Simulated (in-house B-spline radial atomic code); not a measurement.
**Ag¹²⁺: density, ELF and screening along the radius**

How do the shells of Ag¹²⁺ show in real space, and how much do the settings move them?

Program: in-house B-spline radial atomic code version 1. Level of theory: several methods, spin-polarised, as named in each step; spherical all-electron atom at the radial basis limit. These are calculated values, not measurements, unless marked.

### Step 1. What is computed

* element: silver (Z = 47)
* charge: +12
* electrons: 35
* configuration: [Ar] 3d10 4s2 4p5
* nucleus: point (non-relativistic runs) or finite (X2C runs)

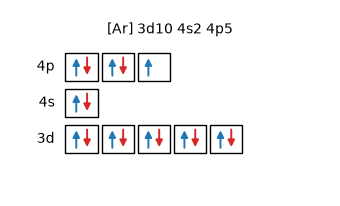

Occupation of the outer shells (arrows by Hund's rule).

Where spins are not typed, each open shell is filled with up spins first.

### Step 2. LDA (VWN5), non-rel.

Input settings:

```ini
Z = 47
electrons = 35.0
configuration = [Ar] 3d10 4s2 4p5
hamiltonian = nr
method = lda,vwn
spin_polarised = True
```

The run is started by

```sh
$ python run_scf.py task.json out
```

One command runs all members of the session, one after another, from task.json.

Results of the run (chosen fields of its result record, rounded):

```text
{
  "status": "converged",
  "scf [iteration, energy, orbital gradient]": [
    [1, -5122.38111345, 1.7],
    [2, -5142.45858413, 0.906],
    [3, -5147.39545669, 0.248],
    [4, -5147.80545756, 0.0671],
    [5, -5147.83018726, 0.0315],
    [6, -5147.83752943, 0.000813],
    [7, -5147.83753526, 1.68e-05],
    [8, -5147.83753527, 4.5e-07]
  ],
  "energy [hartree]": {"total": -5147.83753527, "kinetic": 5145.12868934, "nuclear": -11920.0389077, "coulomb": 1758.97514173, "xc": -131.902458606},
  "orbitals [hartree, bohr; first row names the columns]": [
    ["name", "occ", "eps", "<r>", "<r^2>", "<1/r>", "r_max", "density_at_nucleus", "spin_orbit_zeta"],
    ["1s up", 1.0, -910.10833, 0.032421, 0.0014061, 46.434, 0.021459, 32254.0, "-"],
    ["1s down", 1.0, -910.09631, 0.032421, 0.0014061, 46.434, 0.021459, 32254.0, "-"],
    ["2s up", 1.0, -139.66874, 0.14057, 0.023212, 10.565, 0.11921, 3328.2, "-"],
    ["2s down", 1.0, -139.66069, 0.14057, 0.023211, 10.565, 0.11921, 3328.2, "-"],
    ["2p up", 3.0, -130.73528, 0.12003, 0.017531, 10.573, 0.093387, "-", 3.9726],
    ["2p down", 3.0, -130.72421, 0.12003, 0.017531, 10.573, 0.093391, "-", 3.9723],
    ["3s up", 1.0, -33.14463, 0.3801, 0.16495, 3.7754, 0.34409, 627.3, "-"],
    ["3s down", 1.0, -33.13072, 0.38001, 0.16485, 3.7759, 0.3441, 627.42, "-"],
    ["3p up", 3.0, -29.544966, 0.37138, 0.15986, 3.6984, 0.33026, "-", 0.70385],
    ["3p down", 3.0, -29.529934, 0.37128, 0.15975, 3.6991, 0.33028, "-", 0.70404],
    ["3d up", 5.0, -22.894433, 0.34225, 0.13905, 3.5541, 0.27215, "-", 0.092581],
    ["3d down", 5.0, -22.879808, 0.34209, 0.1389, 3.5551, 0.27214, "-", 0.092633],
    ["4s up", 1.0, -11.731202, 0.85955, 0.82888, 1.6094, 0.81218, 146.89, "-"],
    ["4s down", 1.0, -11.671371, 0.85994, 0.82984, 1.6089, 0.81189, 146.83, "-"],
    ["4p up", 3.0, -10.471668, 0.88839, 0.89038, 1.5355, 0.83398, "-", 0.15613],
    ["4p down", 2.0, -10.412774, 0.88911, 0.89206, 1.5345, 0.83379, "-", 0.15596]
  ],
  "sum_r [bohr^k]": {"-1": 253.6178, "1": 13.63882, "2": 8.946767},
  "density_at_nucleus [bohr^-3]": 72712.71,
  "spin_density_at_nucleus [bohr^-3]": -0.41348,
  "mass_velocity [hartree]": -394.0148,
  "darwin [hartree]": 285.8635,
  "radius_at_0.001 [bohr]": 2.019,
  "radius_enclosing_fraction [bohr]": {"0.5": 0.3059, "0.9": 0.8816, "0.99": 1.396},
  "slater [hartree]": {
    "F0(4s up,4s up)": 1.0431,
    "F0(4s up,4s down)": 1.0429,
    "F0(4s up,4p up)": 1.0257,
    "G1(4s up,4p up)": 0.70383,
    "F0(4s up,4p down)": 1.0253,
    "F0(4s down,4s down)": 1.0427,
    "F0(4s down,4p up)": 1.0255,
    "F0(4s down,4p down)": 1.0251,
    "G1(4s down,4p down)": 0.7032,
    "F0(4p up,4p up)": 1.0095,
    "F2(4p up,4p up)": 0.53513,
    "F0(4p up,4p down)": 1.0091,
    "F2(4p up,4p down)": 0.53479,
    "F0(4p down,4p down)": 1.0087,
    "F2(4p down,4p down)": 0.53445
  }
}
```

Wall time 0.19 s (1 thread, shared host).

radius_at_0.001 is where the density falls to 0.001 electrons per bohr³.

Fields along the radius, from the same record (one point in 2):

| r (bohr) | 4πr²n (1/bohr) | ELF | screened charge r·V (e) | reduced gradient s | 4πr²(n↑−n↓) |
| --- | --- | --- | --- | --- | --- |
| 0.00413 | 10.57 | 0.9992 | 45.96 | 0.4134 | 0.00002 |
| 0.00602 | 18.82 | 0.9987 | 45.50 | 0.4376 | 0.0002071 |
| 0.00880 | 31.02 | 0.9974 | 44.84 | 0.4750 | 0.001080 |
| 0.0128 | 45.29 | 0.9929 | 43.94 | 0.5314 | 0.004387 |
| 0.0188 | 56.67 | 0.9691 | 42.69 | 0.6165 | 0.01588 |
| 0.0274 | 57.83 | 0.8175 | 41.08 | 0.7088 | 0.04784 |
| 0.0400 | 51.73 | 0.4007 | 38.99 | 0.6562 | 0.1168 |
| 0.0584 | 55.58 | 0.3712 | 36.31 | 0.3468 | 0.2040 |
| 0.0853 | 72.09 | 0.7037 | 32.98 | 0.3161 | 0.1919 |
| 0.125 | 68.52 | 0.6788 | 29.12 | 0.5044 | 0.02169 |
| 0.182 | 50.46 | 0.3054 | 25.02 | 0.4161 | 0.1206 |
| 0.266 | 58.46 | 0.6332 | 20.66 | 0.2333 | 0.5006 |
| 0.388 | 46.93 | 0.7517 | 16.95 | 0.5474 | 0.1006 |
| 0.566 | 17.52 | 0.2183 | 14.51 | 0.7596 | 0.4588 |
| 0.827 | 12.24 | 0.6992 | 12.86 | 0.4913 | 1.566 |
| 1.21 | 4.389 | 0.8069 | 12.11 | 1.490 | 0.6450 |
| 1.76 | 0.2560 | 0.1282 | 12.00 | 6.133 | 0.03875 |
| 2.58 | 0.001128 | 0.0001471 | 12.00 | 53.42 | 0.0001710 |

### Step 3. PBE, non-rel.

Input settings:

```ini
Z = 47
electrons = 35.0
configuration = [Ar] 3d10 4s2 4p5
hamiltonian = nr
method = pbe,pbe
spin_polarised = True
```

Main fields:

```text
{
  "status": "converged",
  "iterations": 9,
  "energy [hartree]": {"total": -5152.4767883, "kinetic": 5150.73755231, "nuclear": -11926.0610772, "coulomb": 1759.44675301, "xc": -136.600016408},
  "orbitals [hartree, bohr; first row names the columns]": [
    ["name", "occ", "eps", "<r>"],
    ["1s up", 1.0, -911.18522, 0.032392],
    ["1s down", 1.0, -911.17427, 0.032392],
    ["2s up", 1.0, -139.78517, 0.14044],
    ["2s down", 1.0, -139.77891, 0.14044],
    ["2p up", 3.0, -130.77286, 0.11998],
    ["2p down", 3.0, -130.76249, 0.11998],
    ["3s up", 1.0, -33.187738, 0.37943],
    ["3s down", 1.0, -33.17638, 0.37937],
    ["3p up", 3.0, -29.560502, 0.37095],
    ["3p down", 3.0, -29.547438, 0.37087],
    ["3d up", 5.0, -22.883934, 0.34211],
    ["3d down", 5.0, -22.8708, 0.34197],
    ["4s up", 1.0, -11.736975, 0.85974],
    ["4s down", 1.0, -11.667484, 0.86013],
    ["4p up", 3.0, -10.470199, 0.88903],
    ["4p down", 2.0, -10.401808, 0.88983]
  ],
  "sum_r [bohr^k]": {"-1": 253.746, "1": 13.63683, "2": 8.945938}
}
```

Wall time 0.08 s (1 thread, shared host).

The record's radial tables, every 4th point:

| r (bohr) | 4πr²n (1/bohr) | ELF | screened charge r·V (e) | reduced gradient s | 4πr²(n↑−n↓) |
| --- | --- | --- | --- | --- | --- |
| 0.00413 | 10.60 | 0.9992 | 45.96 | 0.4134 | 0.00002 |
| 0.00880 | 31.08 | 0.9974 | 44.84 | 0.4751 | 0.001082 |
| 0.0188 | 56.73 | 0.9691 | 42.68 | 0.6169 | 0.01577 |
| 0.0400 | 51.71 | 0.3998 | 38.99 | 0.6567 | 0.1159 |
| 0.0853 | 72.16 | 0.7044 | 32.97 | 0.3158 | 0.1908 |
| 0.182 | 50.38 | 0.3043 | 25.02 | 0.4163 | 0.1213 |
| 0.388 | 46.99 | 0.7522 | 16.95 | 0.5484 | 0.09810 |
| 0.828 | 12.25 | 0.7038 | 12.85 | 0.4886 | 1.576 |
| 1.76 | 0.2579 | 0.1289 | 12.00 | 6.083 | 0.03866 |

### Step 4. Hartree-Fock, non-rel.

Input settings:

```ini
Z = 47
electrons = 35.0
configuration = [Ar] 3d10 4s2 4p5
hamiltonian = nr
method = hf
spin_polarised = True
```

Main fields:

```text
{
  "status": "converged",
  "iterations": 9,
  "energy [hartree]": {"total": -5151.2289682, "kinetic": 5151.22896484, "nuclear": -11926.4039604, "coulomb": 1758.83813689, "exact_exchange": -134.892109487},
  "orbitals [hartree, bohr; first row names the columns]": [
    ["name", "occ", "eps", "<r>"],
    ["1s up", 1.0, -923.65891, 0.032387],
    ["1s down", 1.0, -923.63574, 0.032386],
    ["2s up", 1.0, -144.70853, 0.1402],
    ["2s down", 1.0, -144.69391, 0.14019],
    ["2p up", 3.0, -135.02231, 0.12002],
    ["2p down", 3.0, -134.99612, 0.12003],
    ["3s up", 1.0, -35.438994, 0.37681],
    ["3s down", 1.0, -35.40721, 0.37675],
    ["3p up", 3.0, -31.474546, 0.36884],
    ["3p down", 3.0, -31.429258, 0.36951],
    ["3d up", 5.0, -24.207097, 0.34177],
    ["3d down", 5.0, -24.184354, 0.34162],
    ["4s up", 1.0, -12.461597, 0.86204],
    ["4s down", 1.0, -12.224489, 0.86388],
    ["4p up", 3.0, -10.909451, 0.89377],
    ["4p down", 2.0, -10.800636, 0.89495]
  ],
  "sum_r [bohr^k]": {"-1": 253.7533, "1": 13.648, "2": 8.973702}
}
```

Run time: 0.11 s. Hardware: 1 thread, shared host.

Fields along the radius, from the same record (one point in 4):

| r (bohr) | 4πr²n (1/bohr) | ELF | screened charge r·V (e) | reduced gradient s | 4πr²(n↑−n↓) |
| --- | --- | --- | --- | --- | --- |
| 0.00413 | 10.60 | 0.9992 | 45.96 | 0.4130 | 0.0001538 |
| 0.00882 | 31.17 | 0.9975 | 44.83 | 0.4750 | 0.001465 |
| 0.0188 | 56.76 | 0.9694 | 42.68 | 0.6169 | 0.01624 |
| 0.0401 | 51.64 | 0.3966 | 38.97 | 0.6561 | 0.1163 |
| 0.0856 | 72.32 | 0.7079 | 32.94 | 0.3165 | 0.1912 |
| 0.183 | 50.16 | 0.3004 | 24.96 | 0.4106 | 0.1247 |
| 0.390 | 46.69 | 0.7517 | 16.90 | 0.5551 | 0.08463 |
| 0.832 | 12.13 | 0.7149 | 12.85 | 0.4903 | 1.579 |
| 1.77 | 0.2478 | 0.1221 | 12.00 | 6.217 | 0.03567 |

### Step 5. SCAN, non-rel.

Changes to the settings of step 4:

```diff
@@ -4,3 +4,3 @@
 hamiltonian = nr
-method = hf
+method = scan,scan
 spin_polarised = True
```

Main fields:

```text
{
  "status": "converged",
  "iterations": 8,
  "energy [hartree]": {"total": -5153.34585653, "kinetic": 5151.63471383, "nuclear": -11926.9725242, "coulomb": 1759.48696745, "xc": -137.495013607},
  "orbitals [hartree, bohr; first row names the columns]": [
    ["name", "occ", "eps", "<r>"],
    ["1s up", 1.0, -912.92961, 0.032396],
    ["1s down", 1.0, -912.91636, 0.032396],
    ["2s up", 1.0, -140.58258, 0.14035],
    ["2s down", 1.0, -140.57693, 0.14035],
    ["2p up", 3.0, -131.38275, 0.12],
    ["2p down", 3.0, -131.37077, 0.12],
    ["3s up", 1.0, -33.562511, 0.37843],
    ["3s down", 1.0, -33.552584, 0.37839],
    ["3p up", 3.0, -29.832387, 0.37044],
    ["3p down", 3.0, -29.818002, 0.3704],
    ["3d up", 5.0, -23.015658, 0.34216],
    ["3d down", 5.0, -22.998786, 0.34204],
    ["4s up", 1.0, -11.828871, 0.86079],
    ["4s down", 1.0, -11.738404, 0.86178],
    ["4p up", 3.0, -10.515006, 0.88952],
    ["4p down", 2.0, -10.426162, 0.89065]
  ],
  "sum_r [bohr^k]": {"-1": 253.7654, "1": 13.63825, "2": 8.947995}
}
```

It took 0.12 s on 1 thread, shared host.

Meta-GGA runs start from a PBE run whose iterations are not counted.

The record's radial tables, every 4th point:

| r (bohr) | 4πr²n (1/bohr) | ELF | screened charge r·V (e) | reduced gradient s | 4πr²(n↑−n↓) |
| --- | --- | --- | --- | --- | --- |
| 0.00413 | 10.60 | 0.9992 | 45.96 | 0.4132 | 0.0001760 |
| 0.00880 | 31.09 | 0.9974 | 44.84 | 0.4749 | 0.001526 |
| 0.0188 | 56.75 | 0.9692 | 42.68 | 0.6168 | 0.01646 |
| 0.0400 | 51.70 | 0.3989 | 38.99 | 0.6568 | 0.1161 |
| 0.0854 | 72.23 | 0.7061 | 32.96 | 0.3159 | 0.1930 |
| 0.182 | 50.33 | 0.3040 | 25.02 | 0.4160 | 0.1223 |
| 0.388 | 47.04 | 0.7533 | 16.95 | 0.5495 | 0.09395 |
| 0.828 | 12.24 | 0.7063 | 12.86 | 0.4855 | 1.580 |
| 1.77 | 0.2375 | 0.1176 | 12.00 | 6.368 | 0.03498 |

### Step 6. AM05, non-rel.

Input settings:

```ini
Z = 47
electrons = 35.0
configuration = [Ar] 3d10 4s2 4p5
hamiltonian = nr
method = am05
spin_polarised = True
```

Main fields:

```text
{
  "status": "converged",
  "iterations": 8,
  "energy [hartree]": {"total": -5148.10854221, "kinetic": 5145.60798222, "nuclear": -11920.5667605, "coulomb": 1759.0313405, "xc": -132.181104408},
  "orbitals [hartree, bohr; first row names the columns]": [
    ["name", "occ", "eps", "<r>"],
    ["1s up", 1.0, -910.17812, 0.032416],
    ["1s down", 1.0, -910.16652, 0.032416],
    ["2s up", 1.0, -139.6722, 0.14055],
    ["2s down", 1.0, -139.6645, 0.14055],
    ["2p up", 3.0, -130.70948, 0.12004],
    ["2p down", 3.0, -130.69826, 0.12004],
    ["3s up", 1.0, -33.145894, 0.3799],
    ["3s down", 1.0, -33.133659, 0.37981],
    ["3p up", 3.0, -29.537889, 0.37126],
    ["3p down", 3.0, -29.524167, 0.37115],
    ["3d up", 5.0, -22.884223, 0.34217],
    ["3d down", 5.0, -22.870435, 0.34201],
    ["4s up", 1.0, -11.730108, 0.85959],
    ["4s down", 1.0, -11.664675, 0.86009],
    ["4p up", 3.0, -10.46809, 0.88833],
    ["4p down", 2.0, -10.403797, 0.8892]
  ],
  "sum_r [bohr^k]": {"-1": 253.6291, "1": 13.63709, "2": 8.94241}
}
```

Wall time 0.07 s (1 thread, shared host).

The record's radial tables, every 4th point:

| r (bohr) | 4πr²n (1/bohr) | ELF | screened charge r·V (e) | reduced gradient s | 4πr²(n↑−n↓) |
| --- | --- | --- | --- | --- | --- |
| 0.00413 | 10.58 | 0.9992 | 45.96 | 0.4133 | 0.00002 |
| 0.00880 | 31.03 | 0.9974 | 44.84 | 0.4750 | 0.001091 |
| 0.0188 | 56.68 | 0.9691 | 42.69 | 0.6166 | 0.01585 |
| 0.0400 | 51.72 | 0.4005 | 38.99 | 0.6565 | 0.1166 |
| 0.0853 | 72.09 | 0.7038 | 32.98 | 0.3159 | 0.1918 |
| 0.182 | 50.45 | 0.3052 | 25.02 | 0.4161 | 0.1208 |
| 0.388 | 46.96 | 0.7521 | 16.95 | 0.5475 | 0.09889 |
| 0.827 | 12.26 | 0.7003 | 12.86 | 0.4881 | 1.571 |
| 1.76 | 0.2537 | 0.1267 | 12.00 | 6.148 | 0.03801 |

### Step 7. The runs side by side

| run | total energy (hartree) | highest level (eV) | radius holding 50 / 90 / 99 % (bohr) | radius at n = 0.001 (bohr) | ELF minima on the full grid (bohr) |
| --- | --- | --- | --- | --- | --- |
| LDA (VWN5), non-rel. | -5147.8375 | -283.35 | 0.306 / 0.882 / 1.40 | 2.02 | 0.048, 0.18, 0.57 |
| PBE, non-rel. | -5152.4768 | -283.05 | 0.306 / 0.882 / 1.40 | 2.02 | 0.048, 0.18, 0.57 |
| Hartree-Fock, non-rel. | -5151.2290 | -293.90 | 0.306 / 0.884 / 1.40 | 2.02 | 0.049, 0.18, 0.57 |
| SCAN, non-rel. | -5153.3459 | -283.71 | 0.306 / 0.883 / 1.40 | 2.02 | 0.048, 0.18, 0.57 |
| AM05, non-rel. | -5148.1085 | -283.10 | 0.306 / 0.882 / 1.39 | 2.02 | 0.048, 0.18, 0.57 |

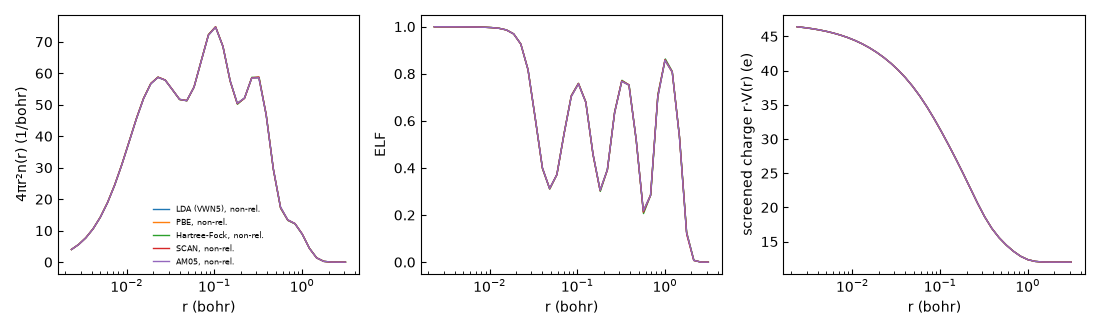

Radial density, ELF and screened nuclear charge of all runs.

**Reading.** In the first run ELF has 3 minima on the grid, which mark the borders between shells. On the record's full grid the screened charge (r times the electrostatic potential) falls from 46.9 near the nucleus to 12.00 at 3.1 bohr; far out it tends to the net charge, 12. The grid is coarse (about 21 % a step), so the places of minima are rough.

Members of this set that are not shown: 4 used exact exchange with fractional occupations of an open shell, which is unsound here.
